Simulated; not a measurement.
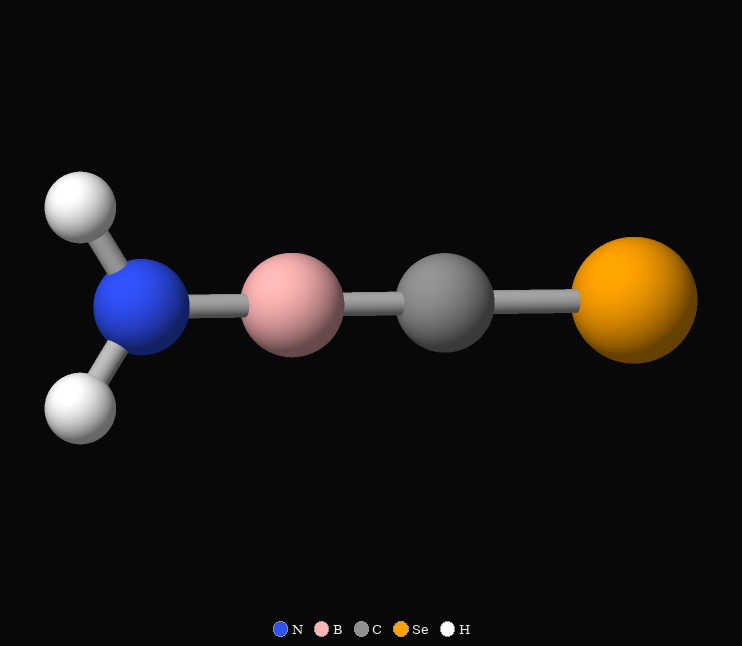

Computed geometry: PBE0-D4/def2-TZVP optimisation. No frequency run is at hand to confirm it as a minimum. Method: RKS PBE0-D4/def2-TZVPP.

What does the calculation give?

The species is CH₂BNSe.
- HOMO energy (Kohn–Sham orbital): −5.06 eV
- LUMO energy (Kohn–Sham orbital): −3.15 eV
- HOMO–LUMO gap: 1.90 eV

The PBE0-D4/def2-TZVPP run behind this (6 atoms in its input) took 3 s on 2 threads of Arm Neoverse V2. The host was shared, and the program was a development build.
